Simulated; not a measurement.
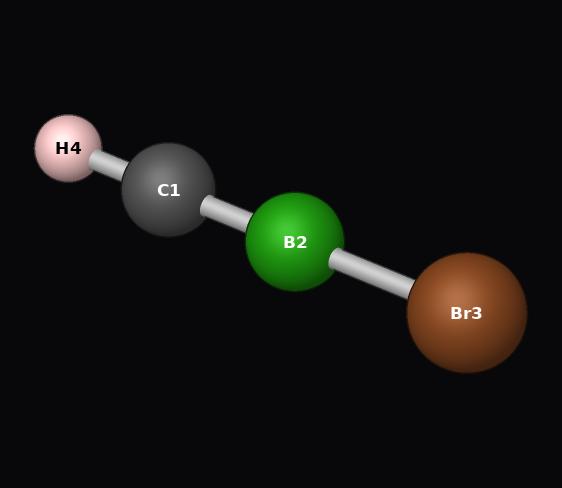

The questions are on Mulliken charges. State: neutral, doublet. The computed structure is the end point of a PBE0-D4/def2-TZVP optimisation. No frequency run is at hand to confirm it as a minimum. Properties computed with UKS PBE0-D4/def2-TZVP.

Give the Mulliken charges atom by atom.

```json
{"atom": "C1", "value (e)": "0.02"}
{"atom": "B2", "value (e)": "−0.26"}
{"atom": "Br3", "value (e)": "0.04"}
{"atom": "H4", "value (e)": "0.20"}
```

Mulliken values depend strongly on the basis set and can even reverse the polarity of a bond.

The PBE0-D4/def2-TZVP run behind this (4 atoms in its input) took 1.9 min of wall time on 2 threads of AMD EPYC 9R45. The host was shared, and the program was a development build.
